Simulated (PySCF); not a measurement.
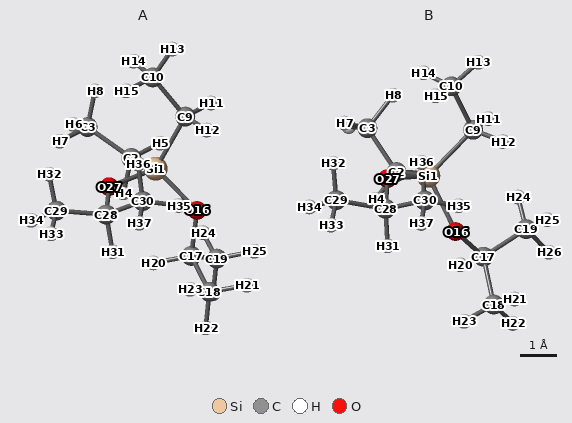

Two geometries of C10H24O2Si, drawn at one scale. One is the start of a relaxation, the other its converged end. The picture is a ball-and-stick view, seen from a free direction.

These are results of PBE0-D3(BJ)/def2-SVP geometry optimisation, gas phase (PySCF), not measurements. 

Q: Which of the two is the end point?

A: Structure A is the relaxed one. The start comes from GFN2-xTB. Its atoms were then displaced at random by about 0.03 Å. The energy falls by 1.961 eV in 29 geometry steps. The atom that moves furthest after the best rigid fit is H26 (1.90 Å). By element the largest moves are H 1.90 Å, C 1.29 Å, O 0.99 Å, Si 0.43 Å. Among the contacts that change: C2–H4 0.986 → 1.105 Å, C18–H22 0.998 → 1.101 Å, Si1–O16 1.766 → 1.671 Å, C30–H37 1.009 → 1.101 Å. Among the angles between lasting bonds that change: H13–C10–H14 115.7° → 107.1°, Si1–O16–C17 133.2° → 124.8°, H36–C30–H37 115.5° → 108.1°. Among other motions, groups turn about Si1–O16 by about 100°, O16–C17 by about 45°, O27–C28 by about 20°. Cost: 20 min on 2 threads of AMD EPYC 7R43 64-Core Processor, on a shared host.
